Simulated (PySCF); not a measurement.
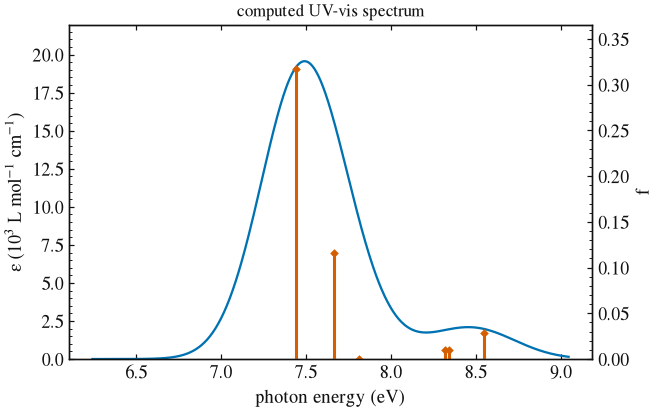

Computed absorption of C₄H₅F₃, SMILES C=C(F)[C@@H](F)CF. Vertical TDDFT excitations, PBE0/def2-SVPD with PySCF, at a GFN2-xTB geometry (no frequency check), gas phase. Only the first 6 singlet excitations are included; each is broadened by a Gaussian of 1/e half-width 0.33 eV. Sticks give oscillator strengths (right axis).

**Does any vertical transition fall in the visible?**

No singlet lies below 3.1 eV (beyond 400 nm), so at this level no vertical transition falls in the visible.

**List the transitions behind the spectrum.**

```csv
state,E (eV),λ (nm),f,main character
S1,7.44,167,0.317,HOMO → LUMO (77 %)
S2,7.66,162,0.116,HOMO → LUMO+1 (72 %)
S3,7.81,159,0.000,HOMO → LUMO+2 (77 %)
S4,8.32,149,0.009,HOMO−1 → LUMO (75 %)
S5,8.34,149,0.009,HOMO → LUMO+3 (84 %)
S6,8.55,145,0.028,HOMO → LUMO+4 (94 %)
```

Known limits of this run: states above the negative HOMO energy depend on the basis; the tight-binding geometry is rougher than a DFT one and adds to the error; one conformer of a flexible molecule; core orbitals are frozen in the response.

Cost: the TDDFT PBE0/def2-SVPD run behind this (12 atoms in its input) took 26 s (wall time) on one thread of AMD EPYC 7B13, with a peak memory of 0.75 GiB. The host was shared with other jobs.
